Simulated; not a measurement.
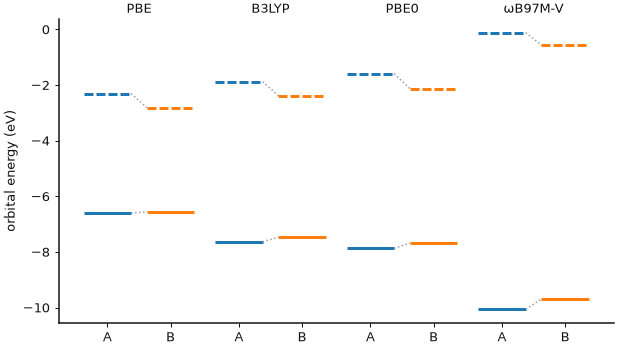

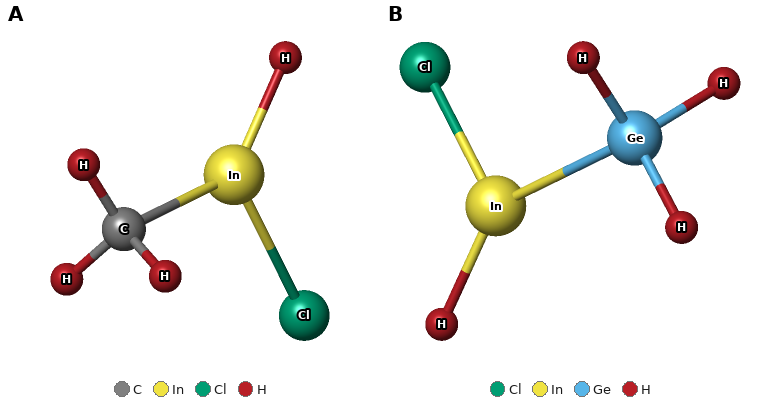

One change: A, CH₄ClIn (SMILES [CH3][InH][Cl]), becomes B, InGeH₄Cl (SMILES [Cl][InH][GeH3]). CH₃ on In is replaced by GeH₃. HOMO (solid) and LUMO (dashed) computed in def2-TZVPP at PBE0-D4/def2-TZVP geometries, both minima by their frequencies, gas phase.

What does the change do to HOMO and LUMO?

Answer. PBE: the HOMO rises by 0.04 eV, the LUMO falls by 0.51 eV, and the separation goes from 4.30 to 3.74 eV. B3LYP: the HOMO rises by 0.16 eV, the LUMO falls by 0.51 eV, and the separation goes from 5.75 to 5.08 eV. PBE0: the HOMO rises by 0.19 eV, the LUMO falls by 0.54 eV, and the separation goes from 6.28 to 5.55 eV. ωB97M-V: the HOMO rises by 0.36 eV, the LUMO falls by 0.45 eV, and the separation goes from 9.94 to 9.13 eV.

Do the functionals agree on the effect?

Answer. They agree on the direction for both levels; the HOMO shift lies between 0.04 and 0.36 eV and the LUMO shift between −0.54 and −0.45 eV, while the separations themselves differ by up to 5.6 eV between functionals.

Caveats: core potentials past krypton; spin-orbit coupling is left out, and with In it can shift these values.
